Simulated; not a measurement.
# Zr/AlN/Mg, plane by plane

A film of AlN between Zr and Mg, with empty space beyond the electrodes. The picture shows the structure after relaxing the atoms with PBE.

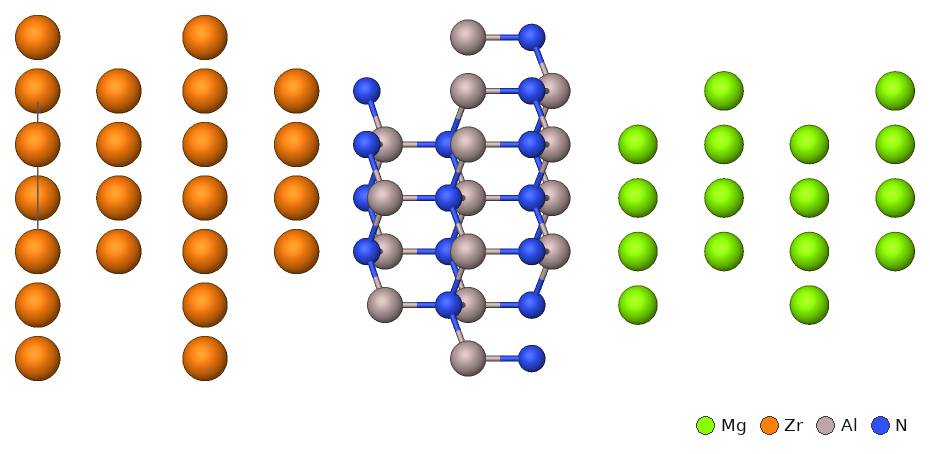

AlN has the zinc-blende structure here. Left to right the picture shows four planes of Zr, six planes that each hold Al or N, and four planes of Mg. From its first to its last plane the AlN film measures 5.60 Å. Next to it the electrodes' nearest planes stand 2.12 Å away on the left and 2.58 Å on the right. To share one net in the plane, the materials are stretched (+) or compressed (−) along the interface: AlN by +3.8 % and Mg by +1.2 %.

| plane | atoms | distance to the next (Å) |
| --- | --- | --- |
| 1 | 1 Zr | 2.45 |
| 2 | 1 Zr | 2.60 |
| 3 | 1 Zr | 2.77 |
| 4 | 1 Zr | 2.12 |
| 5 | 1 N | 0.55 |
| 6 | 1 Al | 1.92 |
| 7 | 1 N | 0.59 |
| 8 | 1 Al | 1.92 |
| 9 | 1 N | 0.62 |
| 10 | 1 Al | 2.58 |
| 11 | 1 Mg | 2.60 |
| 12 | 1 Mg | 2.58 |
| 13 | 1 Mg | 2.59 |
| 14 | 1 Mg |  |

Measured cost: 40 s on 4 threads of Arm Neoverse V1, shared host (relaxation of atoms, PBE, Mg4Zr4Al3N3, 14 atoms, k-mesh 8×8×1, cutoff 420 eV).
